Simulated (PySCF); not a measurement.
## C$_{3}$H$_{6}$O$_{3}$: geometry relaxation

- system: C$_{3}$H$_{6}$O$_{3}$
- method: PBE0-D3(BJ)/def2-SVP geometry optimisation, gas phase (PySCF 2.14.0)

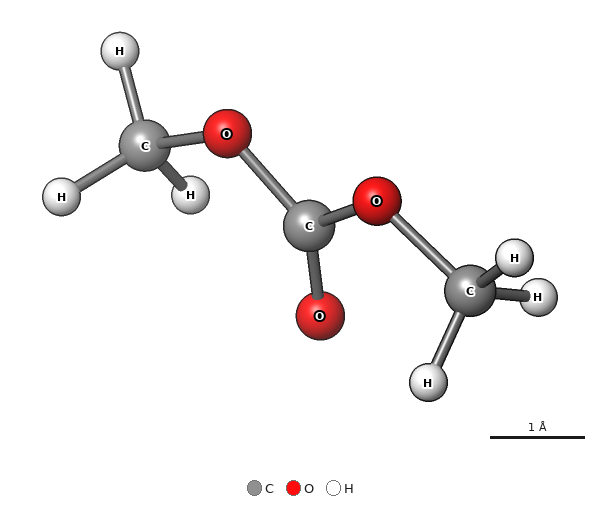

**Figure 1.** The starting structure (ball-and-stick view, seen at a tilt). Bond lengths as drawn: C–H 1.09 Å and C–O 1.20 to 1.42 Å.

The input
```
{"job": {"xc": "PBE0", "basis": "def2-SVP", "d3": "d3bj", "grid": 1, "kind": "geom"}, "charge": 0, "multiplicity": 1}
C      2.323464     0.147047     0.226683
O      1.089147    -0.416698     0.653053
C     -0.004320     0.013957     0.024058
O     -0.033791     0.805291    -0.874904
O     -1.065080    -0.592166     0.558007
C     -2.318696    -0.250398    -0.019191
H      2.527684     1.059768     0.790029
H      3.088671    -0.597719     0.432050
H      2.285802     0.382105    -0.838366
H     -3.064371    -0.805476     0.543378
H     -2.344206    -0.534134    -1.073059
H     -2.497541     0.823531     0.061005
```

The first line tells a small driver script what to run in PySCF; the rest is the geometry in Å.

Launched with:
```bash
OMP_NUM_THREADS=1 python <driver script> task.json out
```

What the program printed
```
step   0  E = -342.98265488  max force = 0.011045
step   1  E = -342.98332687  max force = 0.001847
step   2  E = -342.98344720  max force = 0.001130
step   3  E = -342.98361576  max force = 0.001211
step   4  E = -342.98365884  max force = 0.000697
step   5  E = -342.98369000  max force = 0.000405
step   6  E = -342.98370033  max force = 0.000360
optimisation converged
```

Trajectory as extended XYZ (Å, eV, eV/Å), 7 frames, from step=0 to step=6
```
12
Properties=species:S:1:pos:R:3:forces:R:3 step=0 energy=-9333.03342
C     2.3235    0.1470    0.2267   -0.5496  -0.1735   0.0448
O     1.0892   -0.4167    0.6531   -0.0968   0.0449  -0.0907
C    -0.0043    0.0140    0.0241   -0.0086  -0.3469   0.3631
O    -0.0338    0.8053   -0.8749   -0.0359   0.2622  -0.2552
O    -1.0651   -0.5922    0.5580    0.1347   0.0918  -0.0637
C    -2.3187   -0.2504   -0.0192    0.5680  -0.0502   0.1475
H     2.5277    1.0598    0.7900    0.0917   0.2573   0.1395
H     3.0887   -0.5977    0.4320    0.2539  -0.1943   0.0790
H     2.2858    0.3821   -0.8384    0.0358   0.0609  -0.2406
H    -3.0644   -0.8055    0.5434   -0.2508  -0.1596   0.1523
H    -2.3442   -0.5341   -1.0731   -0.0531  -0.0643  -0.2809
H    -2.4975    0.8235    0.0610   -0.0892   0.2716   0.0048
12
Properties=species:S:1:pos:R:3:forces:R:3 step=1 energy=-9333.05171
C     2.3167    0.0407    0.1359    0.0821   0.0357   0.0119
O     1.0901   -0.5160    0.5641   -0.0425   0.0268   0.0236
C    -0.0046    0.0213    0.0378    0.0068  -0.0019  -0.0670
O    -0.0382    0.8885   -0.7950    0.0294  -0.0302   0.0556
O    -1.0617   -0.5727    0.5781    0.0058  -0.0057   0.0013
C    -2.3115   -0.1630    0.0603   -0.0950  -0.0091  -0.0366
H     2.5207    0.9856    0.6663   -0.0198  -0.0312  -0.0280
H     3.0949   -0.6924    0.3839   -0.0238   0.0233  -0.0046
H     2.3053    0.2411   -0.9449   -0.0019  -0.0201   0.0072
H    -3.0742   -0.7057    0.6330    0.0319   0.0202  -0.0120
H    -2.3954   -0.4176   -1.0082   -0.0007   0.0155   0.0332
H    -2.4561    0.9227    0.1696    0.0275  -0.0234   0.0154
12
Properties=species:S:1:pos:R:3:forces:R:3 step=2 energy=-9333.05498
C     2.3149    0.0076    0.1580    0.0537   0.0204  -0.0077
O     1.0778   -0.5401    0.5706    0.0096   0.0032   0.0069
C    -0.0025    0.0135    0.0332   -0.0054   0.0362  -0.0348
O    -0.0121    0.8997   -0.7798    0.0056  -0.0286   0.0199
O    -1.0738   -0.5815    0.5425   -0.0170  -0.0092   0.0152
C    -2.3147   -0.1289    0.0374   -0.0581  -0.0077  -0.0125
H     2.5013    0.9715    0.6587   -0.0170  -0.0251  -0.0208
H     3.0875   -0.7143    0.4513   -0.0242   0.0200  -0.0005
H     2.3322    0.1696   -0.9296    0.0049  -0.0164   0.0235
H    -3.0877   -0.6629    0.6042    0.0241   0.0209  -0.0202
H    -2.4106   -0.3598   -1.0353    0.0058   0.0132   0.0253
H    -2.4280    0.9578    0.1706    0.0181  -0.0269   0.0057
12
Properties=species:S:1:pos:R:3:forces:R:3 step=3 energy=-9333.05957
C     2.3087   -0.1459    0.1200   -0.0378  -0.0034   0.0112
O     1.0474   -0.6257    0.5492    0.0622  -0.0042  -0.0093
C    -0.0012   -0.0080    0.0203   -0.0174   0.0421   0.0535
O     0.0418    0.8802   -0.7885   -0.0312   0.0140  -0.0427
O    -1.1049   -0.5299    0.5419   -0.0083  -0.0253  -0.0091
C    -2.3180    0.0344    0.0799    0.0458  -0.0197   0.0040
H     2.4851    0.8744    0.4931    0.0049   0.0007  -0.0077
H     3.0551   -0.8304    0.5386    0.0081  -0.0066   0.0038
H     2.3745   -0.1308   -0.9776    0.0009  -0.0149   0.0044
H    -3.1181   -0.4793    0.6248   -0.0132   0.0043   0.0004
H    -2.4384   -0.1211   -1.0027    0.0012   0.0079  -0.0015
H    -2.3503    1.1147    0.2842   -0.0152   0.0050  -0.0070
12
Properties=species:S:1:pos:R:3:forces:R:3 step=4 energy=-9333.06074
C     2.3097   -0.1325    0.1078   -0.0222  -0.0148   0.0196
O     1.0544   -0.6004    0.5641    0.0088  -0.0164  -0.0171
C    -0.0027   -0.0027    0.0278    0.0092   0.0015   0.0269
O     0.0288    0.8770   -0.7907   -0.0190   0.0102  -0.0214
O    -1.0999   -0.5383    0.5499    0.0013   0.0077  -0.0041
C    -2.3168    0.0192    0.0899    0.0358   0.0159   0.0151
H     2.4758    0.9099    0.4174    0.0044   0.0177  -0.0011
H     3.0617   -0.7840    0.5672    0.0142   0.0021   0.0017
H     2.3782   -0.1850   -0.9883   -0.0042  -0.0080  -0.0071
H    -3.1156   -0.5044    0.6268   -0.0108  -0.0141   0.0061
H    -2.4327   -0.1228   -0.9946    0.0032  -0.0056  -0.0100
H    -2.3580    1.0969    0.3062   -0.0206   0.0040  -0.0086
12
Properties=species:S:1:pos:R:3:forces:R:3 step=5 energy=-9333.06159
C     2.3117   -0.1100    0.0617    0.0044  -0.0111   0.0015
O     1.0718   -0.5678    0.5652   -0.0208  -0.0108  -0.0023
C    -0.0024    0.0062    0.0366    0.0083  -0.0158  -0.0041
O     0.0017    0.8644   -0.8053    0.0050   0.0011   0.0068
O    -1.0827   -0.5301    0.5922   -0.0034   0.0166  -0.0057
C    -2.3147   -0.0044    0.1359    0.0073   0.0161   0.0083
H     2.4631    0.9547    0.2923   -0.0030   0.0148  -0.0004
H     3.0816   -0.7142    0.5553    0.0095   0.0043   0.0024
H     2.3687   -0.2419   -1.0288   -0.0034   0.0018  -0.0041
H    -3.0992   -0.5518    0.6707    0.0015  -0.0109   0.0026
H    -2.4268   -0.1431   -0.9495    0.0012  -0.0117  -0.0054
H    -2.3881    1.0709    0.3565   -0.0066   0.0056   0.0003
12
Properties=species:S:1:pos:R:3:forces:R:3 step=6 energy=-9333.06187
C     2.3111   -0.1041    0.0451    0.0185  -0.0057   0.0063
O     1.0772   -0.5682    0.5580   -0.0169   0.0119   0.0008
C    -0.0013    0.0073    0.0398    0.0015  -0.0138  -0.0145
O    -0.0031    0.8676   -0.8000    0.0004  -0.0002   0.0063
O    -1.0773   -0.5298    0.6022    0.0028   0.0072   0.0032
C    -2.3136   -0.0107    0.1509   -0.0072   0.0066   0.0015
H     2.4432    0.9704    0.2412   -0.0091  -0.0019   0.0019
H     3.0895   -0.6790    0.5599    0.0072   0.0027  -0.0023
H     2.3746   -0.2695   -1.0407   -0.0016   0.0001  -0.0023
H    -3.0925   -0.5644    0.6881    0.0036  -0.0017  -0.0011
H    -2.4285   -0.1509   -0.9341   -0.0006  -0.0047  -0.0003
H    -2.3944    1.0641    0.3721    0.0014  -0.0004   0.0005
```

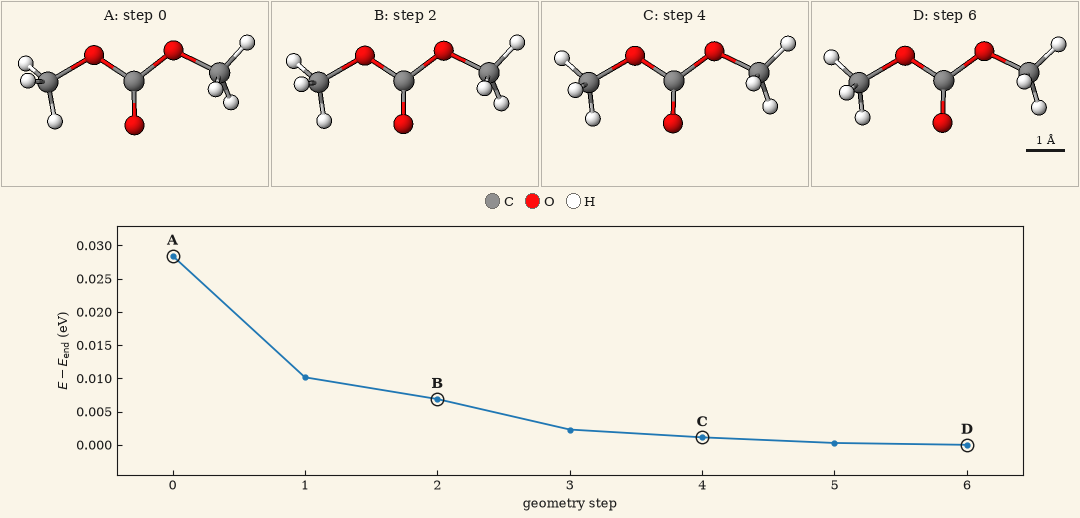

**Figure 2.** Frames of the relaxation (ball-and-stick view, seen at a tilt) above the curves, on which the letters mark them (steps are counted from 0).

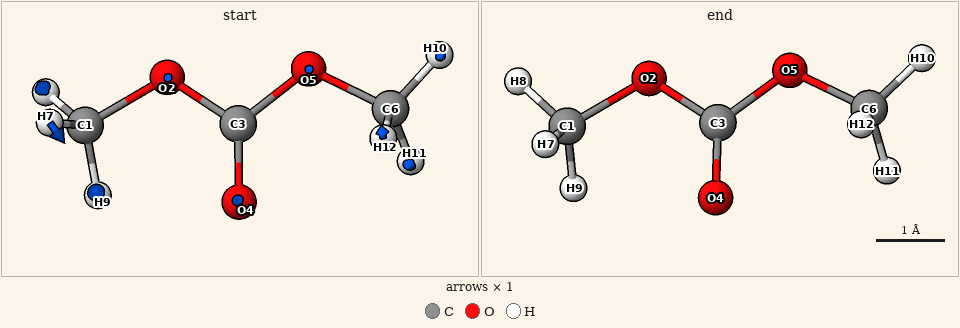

**Figure 3.** Before (left) and after (right) the relaxation, at one scale (ball-and-stick view, seen at a tilt). The blue arrows give the displacements, at true length. The atom that moves furthest after the best rigid fit is H7 (0.40 Å). By element the largest moves are H 0.40 Å, O 0.19 Å, C 0.05 Å. Among the contacts that change: C1–H7 1.092 → 1.100 Å, C1–O2 1.422 → 1.415 Å, C3–O5 1.333 → 1.328 Å, C3–O4 1.198 → 1.202 Å. After 6 geometry steps the energy has fallen by 0.028 eV. Largest force component: 0.57 eV/Å at the start, 0.018 eV/Å at the end. (Atoms are counted from 1 in the order of the input.)

Summary

| quantity | value |
| --- | --- |
| outcome | converged |
| total energy | −342.983700 hartree |
| dipole moment | 0.31 D |
| point group | C2v |
| hardware | 1 CPU thread, shared host |
| wall time | 38 s |
| peak memory | 0.47 GiB |

Hardware: one thread of Intel Xeon Platinum 8259CL. The machine was shared with other jobs.
